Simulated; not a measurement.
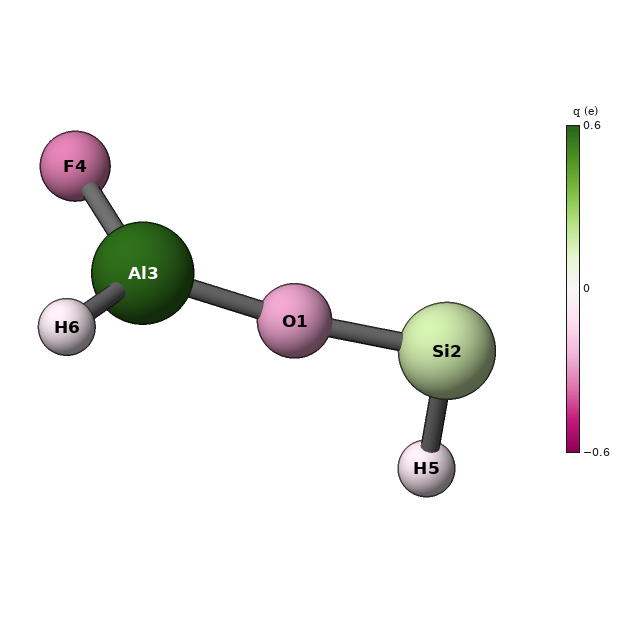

Atoms are coloured by their Mulliken charges. The geometry was computed by an optimisation with PBE0-D4/def2-TZVP. No frequency run is at hand to confirm it as a minimum. Properties computed with RKS PBE0-D4/def2-TZVP.

**Which atom carries the highest charge (most positive or least negative)?**

Al3 (0.58 e).

**And the lowest?**

F4 (−0.34 e).

Give the Mulliken charges atom by atom.

| atom | value (e) |
| --- | --- |
| O1 | −0.27 |
| Si2 | 0.18 |
| Al3 | 0.58 |
| F4 | −0.34 |
| H5 | −0.07 |
| H6 | −0.07 |

Mulliken values depend strongly on the basis set and can even reverse the polarity of a bond.

Cost: the PBE0-D4/def2-TZVP run behind this (6 atoms in its input) took 34 s of wall time on 2 threads of Arm Neoverse V2. The host was shared, so the time is rough. The program was a development build.
